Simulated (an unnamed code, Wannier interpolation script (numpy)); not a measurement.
**Turning the moments of 1T ReFI monolayer**

The moments of 1T ReFI monolayer are set along different axes. Does the Hall vector follow them, and does its size change?

Method: PBE, plane waves, spinors with spin–orbit coupling; Wannier interpolation on the unnamed code's states.

## Step 1: Set-up

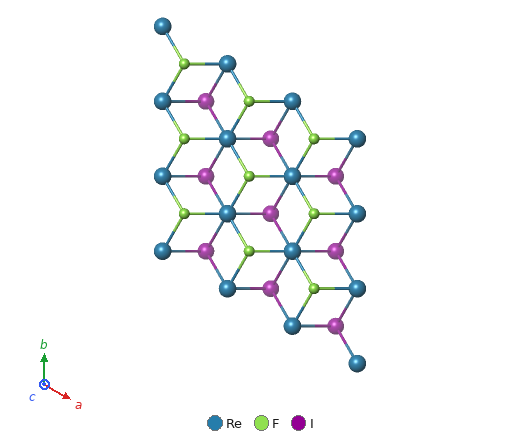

The starting structure, seen from above (rhenium blue, fluorine green, iodine purple). 3×3×1 cells are drawn. Some periodic images of atoms are drawn too.

The cell holds 3 atoms: 1 Re, 1 F and 1 I. Its edges and angles: a = 3.416 Å, b = 3.416 Å, c = 15.940 Å, α = 90.0°, β = 90.0°, γ = 120.0°. own sheet built from covalent radii, 13 A of vacuum; start for a relaxation. Vacuum lies along c.

 

## Step 2: Coarse relaxation

The built sheet is only a guess, so atoms and in-plane cell are relaxed first, cheaply: no spin–orbit coupling and a coarse mesh. The height of the cell is held.

Input file input.yaml:

```yaml
crystal:
  lattice:
    - [3.41628, 0.0, 0.0]
    - [-1.70814, 2.958585, 0.0]
    - [0.0, 0.0, 15.94]
  atoms:
    - { symbol: Re, position: [0.0, 0.0, 0.52408409], spin: 2.0 }
    - { symbol: F, position: [0.33333333, 0.66666667, 0.58019621] }
    - { symbol: I, position: [0.66666667, 0.33333333, 0.3957197] }
magnetization:
  spin_polarized: true
kpoints:
  mp_grid: { grid: [6, 6, 1] }
scf:
  occupations: { method: fermi_dirac, width: 0.05 }
  max_iter: 100
  lower_state_search: "off"
hamiltonian:
  xc: pbe
  pseudopotentials: { kind: paw, paw: { folder: soft_1 } }
relax:
  adjacent_minimum: "off"
  f_tol: 0.05
  max_steps: 40
  cell: { fix: [c, alpha, beta] }
```

On the command line:

```
$ dft run input.yaml --threads 4 --pin off --max-ram 10240MiB --backend cpu --events-out ev --progress --plain --runs-dir out
```

Numbers of over 12 decimals in the logs are rounded to 6 here.

The program printed:

```text
Engine: dft, x86_64-unknown-linux-gnu
Pseudopotentials: kind: paw
Pseudopotential: Re, paw, valence charge 15, recommended cutoff 420 eV (normal), soft_1/Re.paw
Pseudopotential: F, paw, valence charge 7, recommended cutoff 420 eV (normal), soft_1/F.paw
Pseudopotential: I, paw, valence charge 17, recommended cutoff 420 eV (normal), soft_1/I.paw
[...]
F+E_penalty+E_count = -19186.88508708 eV   max|allowed force component| = 7.529e-3 eV/Å   (the final SCF, on the basis selected at the relaxed cell)
  cell:  # Å, volume = 181.9479 Å³
    - [3.630480, 0.0, 0]
    - [-1.815240, 3.144088, 0]
    - [0, 0, 15.94]
  atoms:
    - { symbol: Re, position: [0, 0, 0.505108] }
    - { symbol: F, position: [0.333333, 0.666667, 0.582371] }
    - { symbol: I, position: [0.666667, 0.333333, 0.412521] }
[key lines of the parts left out:]
SCF converged after 8 iterations
Magnetization: -0.0000 μB (19.5000 up, 19.5000 down)
Free energy (F): -19186.885087 eV
Fermi energy:    1.152936 eV
P = ⅓ Tr σ = 0.0120 GPa (0.120 kbar)
```

The job ended after 24 s (4 threads of Intel Xeon Platinum 8488C (Sapphire Rapids), shared host; peak memory 0.51 GiB; 83 s of CPU time).

The steps of the relaxation:

```csv
step,energy less that of the first step (eV),largest force component (eV/Å),pressure (GPa),volume (Å³)
1,0.0000,2.9675,0.34,161.11
2,-0.4946,0.8610,1.77,155.24
3,-0.5084,0.6088,-1.74,158.91
4,-0.5551,0.1126,0.20,156.68
5,-0.5571,0.0780,0.06,157.31
6,-0.6067,0.7039,-0.26,162.74
7,-0.3983,4.0367,1.32,178.50
8,-0.6839,0.7306,-0.41,170.36
9,-0.7224,0.7223,0.21,178.33
10,-0.7354,0.1111,0.10,178.08
11,-0.7369,0.0155,-0.02,179.92
12*,-0.7504,0.0180,0.10,179.92
13,-0.7512,0.0072,0.01,181.95
14*,-0.7519,0.0075,0.01,181.95
```

Relaxation steps marked * repeat the geometry before them on a plane-wave basis chosen anew for their cell, so energy and pressure can jump there. Relaxation step 7 was tried and not accepted.

The run keeps the 6 symmetry operations that it works with, so distortions that break them were not tested.

```csv
cell as run,before,after,change
a (Å),3.416,3.630,+6.3 %
b (Å),3.416,3.630,+6.3 %
```

The atoms that moved most (Å, along periodic axes as changes of fractional coordinates times the final cell, across vacuum about the mean position):

```csv
atom,dx,dy,dz,length
Re1,0.000,0.000,-0.302,0.302
I3,0.000,0.000,0.268,0.268
F2,0.000,0.000,0.035,0.035
```

Final coordinates:

```
Re F I
1.0
     3.63048    0.00000    0.00000
    -1.81524    3.14409    0.00000
     0.00000    0.00000   15.94000
Re F I
1 1 1
Direct
  0.00000 0.00000 0.50511
  0.33333 0.66667 0.58237
  0.66667 0.33333 0.41252
```

## Step 3: Relaxation

A finer mesh and a tighter force limit carry the relaxation on; a new start also renews the basis for the changed cell.

input.yaml, the sections that differ from step 2:

```yaml
crystal:
  lattice:
    - [3.6304801615, 0.0, 0.0]
    - [-1.8152400808, 3.1440880478, 0.0]
    - [0.0, 0.0, 15.94]
  atoms:
    - { symbol: Re, position: [0.0, 0.0, 0.5051083371], spin: 2.0 }
    - { symbol: F, position: [0.3333333333, 0.6666666667, 0.5823707999] }
    - { symbol: I, position: [0.6666666667, 0.3333333333, 0.412520863] }
kpoints:
  mp_grid: { grid: [8, 8, 1] }
relax:
  adjacent_minimum: "off"
  f_tol: 0.01
  max_steps: 60
  cell: { fix: [c, alpha, beta] }
# magnetization, scf, hamiltonian: as in step 2
```

The program printed:

```text
[...]
Crystal: 3 atoms, lattice volume = 181.948 Å³
Basis set: ecut = 420 eV, 3533 PW (Γ), exchange–correlation on 50×50×216 points (8 copies of the dense FFT grid, shifted against one another)
Bands: 25, of which v1, the nominal top of the filled ones, is band 20 counted from 1 (19 counted from 0)
Symmetry: 6 space group operations
[...]
--- Relaxed structure (5 steps of the walk, 4 accepted, 1 SCFs on fresh bases) ---
[...]
cell:  # Å, volume = 189.7172 Å³
    - [3.707182, 2.94774241700372e-11, 0]
    - [-1.853591, 3.210514, 0]
    - [0, 0, 15.94]
  atoms:
    - { symbol: Re, position: [4.652395373150419e-19, -1.1630988433036272e-19, 0.506348] }
    - { symbol: F, position: [0.333333, 0.666667, 0.577263] }
    - { symbol: I, position: [0.666667, 0.333333, 0.416389] }
[key lines of the parts left out:]
SCF converged after 9 iterations
Magnetization: 0.9998 μB (19.9999 up, 19.0001 down)
Free energy (F): -19186.948935 eV
Fermi energy:    1.092668 eV
P = ⅓ Tr σ = 0.0178 GPa (0.178 kbar)
```

Wall time 11 s (4 threads); peak memory 0.54 GiB.

The steps of the relaxation:

```csv
step,energy less that of the first step (eV),largest force component (eV/Å),pressure (GPa),volume (Å³)
1,0.0000,0.2024,0.27,181.95
2,-0.0193,0.1001,0.23,188.92
3,-0.0168,0.3031,-0.32,190.18
4,-0.0203,0.0173,0.04,189.38
5,-0.0203,0.0002,-0.01,189.72
6*,-0.0235,0.0010,0.02,189.72
```

Relaxation steps marked * repeat the geometry before them on a plane-wave basis chosen anew for their cell, so energy and pressure can jump there. Relaxation step 3 was tried and not accepted.

The run keeps the 6 symmetry operations that it works with, so distortions that break them were not tested.

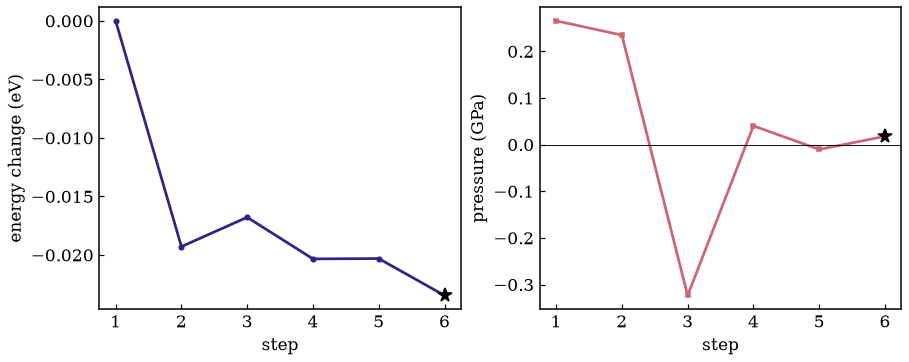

Energy and pressure along the relaxation. Stars mark steps on a basis chosen anew.

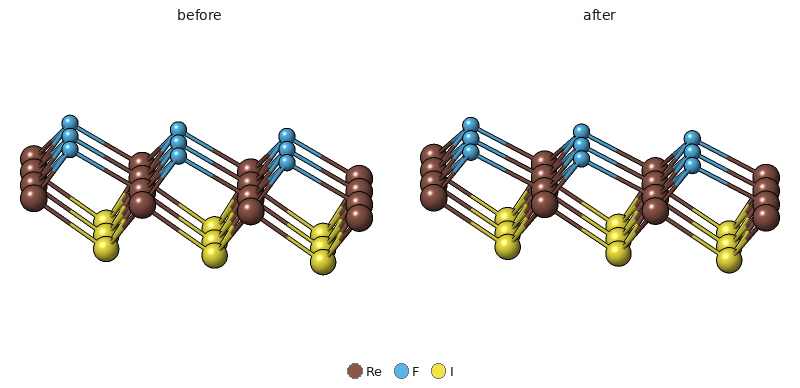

The structure before and after the relaxation, drawn at the same scale.

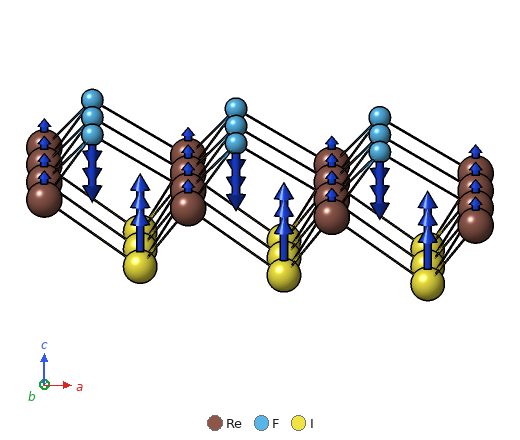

Displacements in the relaxation, exaggerated, measured against the changing cell; the longest in the cell stands for 0.08 Å. 3×3×1 cells are drawn. Some periodic images of atoms are drawn too.

```csv
cell as run,before,after,change
a (Å),3.630,3.707,+2.1 %
b (Å),3.630,3.707,+2.1 %
```

The atoms that moved most (Å, along periodic axes as changes of fractional coordinates times the final cell, across vacuum about the mean position):

```csv
atom,dx,dy,dz,length
F2,0.000,0.000,-0.081,0.081
I3,0.000,0.000,0.062,0.062
Re1,0.000,0.000,0.020,0.020
```

Final coordinates:

```xyz
3
Lattice="3.7072 0.0000 0.0000 -1.8536 3.2105 0.0000 0.0000 0.0000 15.9400" Properties=species:S:1:pos:R:3
Re    0.0000    0.0000    8.0712
F     0.0000    2.1403    9.2016
I     1.8536    1.0702    6.6372
```

The net moment goes from 0.00 to 1.00 μB between the two meshes, so the state isn't converged in the mesh.

The relaxations use PAW potentials, the runs below norm-conserving ones.

## Step 4: SCF on spinors, the unnamed code

Without spin–orbit coupling the anomalous Hall conductivity of a collinear magnet vanishes, so the run uses two-component states. It also sets the energy scale for the windows of the Wannier step. With the coupling on, the direction of the moments lowers the symmetry and decides which components may be finite. A path through the zone is solved too, as a test for the model.

Starting order: parallel moments, majority spin along (0.00, 0.00, 1.00).

Input file input.yaml:

```yaml
crystal:
  lattice:
    - [3.7071820553, 0.0, 0.0]
    - [-1.8535910277, 3.2105138364, 0.0]
    - [0.0, 0.0, 15.94]
  atoms:
    - { symbol: Re, position: [0.0, 0.0, 0.5063481725], spin: 2.0, spin_axis: [0.0, 0.0, 1.0] }
    - { symbol: F, position: [0.3333333333, 0.6666666667, 0.5772627362] }
    - { symbol: I, position: [0.6666666667, 0.3333333333, 0.4163890913] }
kpoints:
  mp_grid: { grid: [7, 7, 1] }
  band_path:
    path:
      - [0.0, 0.0, 0.0]
      - [0.5, 0.0, 0.0]
      - [0.3333333333, 0.3333333333, 0.0]
      - [0.0, 0.0, 0.0]
    npoints: 15
scf:
  occupations: { method: fermi_dirac, width: 0.05 }
  n_extra_bands: 9
  max_iter: 120
  lower_state_search: "off"
hamiltonian:
  xc: pbe
  pseudopotentials: { kind: nc_fr }
magnetization:
  noncollinear: true
  spin_orbit: true
basis:
  ecutwfc: 910.0
output:
  write_bands: true
  eigenvalues: true
checkpoint:
  write: ck
```

The program printed:

```text
Warning: basis.ecutwfc = 910 eV is below the records' recommended 1142.878222 eV, and the density's cutoff is lower with it unless basis.ecutrho_ratio is high enough to keep the records' density cutoff: compare with a run at a higher cutoff
[...]
Crystal: 3 atoms, lattice volume = 189.717 Å³
Basis set: ecut = 910 eV, 11713 PW (Γ)
[...]
k-point 0: bands = [... 25 lower, -0.7020, -0.5007, -0.2360, 0.0547, 0.3552, 2.1216, 2.2525, 2.6274, ... 5 higher]
  k-point 1: bands = [... 25 lower, -0.5172, -0.4168, -0.1113, 0.2161, 0.5156, 1.9052, 2.2534, 2.6164, ... 5 higher]
  k-point 2: bands = [... 25 lower, -0.5474, -0.1903, 0.0906, 0.5448, 0.7635, 1.5067, 1.9112, 2.5414, ... 5 higher]
  k-point 11: bands = [... 25 lower, -0.2818, 0.1382, 0.2914, 0.4909, 0.6761, 1.5514, 1.9164, 2.7404, ... 5 higher]
[key lines of the parts left out:]
SCF converged after 21 iterations
Magnetization: |M| = 0.8368 μB,  M = (+0.0000, -0.0000, +0.8368) μB
Free energy (F): -3386.139762 eV
Fermi energy:    0.664970 eV
```

The job ended after 66 s (4 threads; peak memory 2 GiB; 4.2 min of CPU time).

Numbers from this step:

```yaml
fermi_energy: 0.6650 eV
magnetization: 0.8368 μB
```

The run ends ferromagnetic, in the typed pattern.

The cutoff lies under the one recommended for these potentials, to save time; total energies need not be converged at it.

## Step 5: Topological invariants

The run restarts from the converged density, follows the filled states over planes of the zone, and reads parities where the symmetry of the state allows it.

input.yaml, the sections that differ from step 4:

```yaml
kpoints:
  mp_grid: { grid: [7, 7, 1] }
checkpoint:
  read: ck
output:
  topological_invariants: true
# crystal, scf, hamiltonian, magnetization, basis: as in step 4
```

The program printed:

```text
[...]
Crystal: 3 atoms, lattice volume = 189.717 Å³
Basis set: ecut = 910 eV, 11713 PW (Γ)
Bands: 38, of which v1, the nominal top of the filled ones, is band 29 counted from 1 (28 counted from 0)
Symmetry: 3 space group operations + 3 with time reversal
[...]
k-points: 12 of 49 (time reversal used)
[...]
the run has no time-reversal symmetry; each plane has a Chern number C
  bands 29 and 30 are separated throughout the plane, as estimated from the states at the SCF's k-points
  smallest direct gap kept (no minimum is searched for): 0.0305 eV, known to 6.6e-4 eV, at k = (0.6071, 0.7857, 0.0000) in reciprocal vectors
  plane       C
  k3 = 0      2
[key lines of the parts left out:]
Converged-ψ floor refinement (derivative, response, wavefunction or occupation consumer): ⟨swp⟩=7.8  Hψ=2008  notcnv=0
SCF converged after 3 iterations
Magnetization: |M| = 0.8368 μB,  M = (+0.0000, -0.0000, +0.8368) μB
Free energy (F): -3386.139762 eV
Fermi energy:    0.664962 eV
```

Elapsed: 57 s, on 4 threads; peak memory 4 GiB; 3.5 min of CPU time.

Planes of the zone:

```csv
normal,place,result
b3,centre,Chern number 2
```

A finite Chern number means a quantised Hall conductance where the Fermi energy lies in the gap. But these bands overlap the next ones in energy by 0.44 eV, so the system conducts: the index belongs to the lowest 29 bands, and no quantised response follows.

## Step 6: The Wannier set

Hall sums need up to millions of k-points, far too many to solve directly. Wannier functions carry the Hamiltonian from a coarse mesh to any point. States in the frozen window are kept exactly on the mesh, and the wide outer window gives the s and p orbitals states to project on.

Trial orbitals: Re 6s, Re 5d, F 2s, F 2p, I 5s and I 5p (28 spinor functions). The windows are counted from the Fermi energy of the run before: outer to 10.0 eV above it, frozen to 1.9 eV.

input.yaml, the sections that differ from step 5:

```yaml
checkpoint:
  read: ck
  post_process_only: true
output:
  wannier:
    kmesh: [4, 4, 1]
    projections:
      - { species: Re, l: s, shell: 6 }
      - { species: Re, l: d, shell: 5 }
      - { species: F, l: s, shell: 2 }
      - { species: F, l: p, shell: 2 }
      - { species: I, l: s, shell: 5 }
      - { species: I, l: p, shell: 5 }
    seedname: w
    disentanglement:
      window: [-23.15, 10.66]
      frozen_window: [-23.15, 2.56]
      conv_tol: 1.0e-07
      mix: 1.0
    minimise: true
    stability_check: false
    conv_tol: 1.0e-05
    max_iter: 1500
    write_tb: true
    ahc: { kmesh: [16, 16, 1], sigma_tolerance_s_per_cm: 50.0 }
# crystal, kpoints, scf, hamiltonian, magnetization, basis: as in step 5
```

The program printed:

```text
[...]
Crystal: 3 atoms, lattice volume = 189.717 Å³
Basis set: ecut = 910 eV, 11713 PW (Γ)
Bands: 38, of which v1, the nominal top of the filled ones, is band 29 counted from 1 (28 counted from 0)
Symmetry: 3 space group operations + 3 with time reversal
[...]
k-points: 12 of 49 (time reversal used)
Projection manifold: j_resolved (fully-relativistic pseudo-atomic orbitals)
[...]
WARN: <dir> 36 periodic images of 36 elements of H(R) lie 4.88e-4 to 1.95e-3 Å beyond their element's nearest image, near the 9.77e-4 Å window within which an element is shared among its images; whether they share it moves the interpolated H(k) by 3.5e-2 eV (Frobenius norm, root mean square over the Brillouin zone); at the model's own mesh points H(k) does not change
[key lines of the parts left out:]
Magnetization: |M| = 0.8368 μB,  M = (+0.0000, -0.0000, +0.8368) μB
Free energy (F): -3386.139762 eV
Fermi energy:    0.664970 eV
```

It took 40 s on 4 threads; peak memory 1.7 GiB; 2.6 min of CPU time.

Numbers from this step:

```
gauge-invariant spread      : 31.26 Å²
total spread                : 36.93 Å²
line searches of the spread : 894
subspace iterations         : 40
```

The run warns that some states missed the solver's threshold; the test on the path below shows whether that reached the model.

(Continued in part 2 of 2.)

[Logs and program files are shortened in this print: banners, set-up blocks, solver, clock and traceback lines can be left out without a mark of their own.]

[Logs are printed without paths, hosts, clocks, repeated set-up lines and the standing remarks that a program may print on its own settings, such as how far it seeks lower states.]

[Hosts, paths, dates, database ids (printed as entryN), source tags and the programs' standing remarks are cut or masked in the printed files.]

[Where a cell is said to come from a database of computed structures, the database is the Materials Project.]

[Lattice constants of own cells that a recipe calls measured were typed without a cited source.]
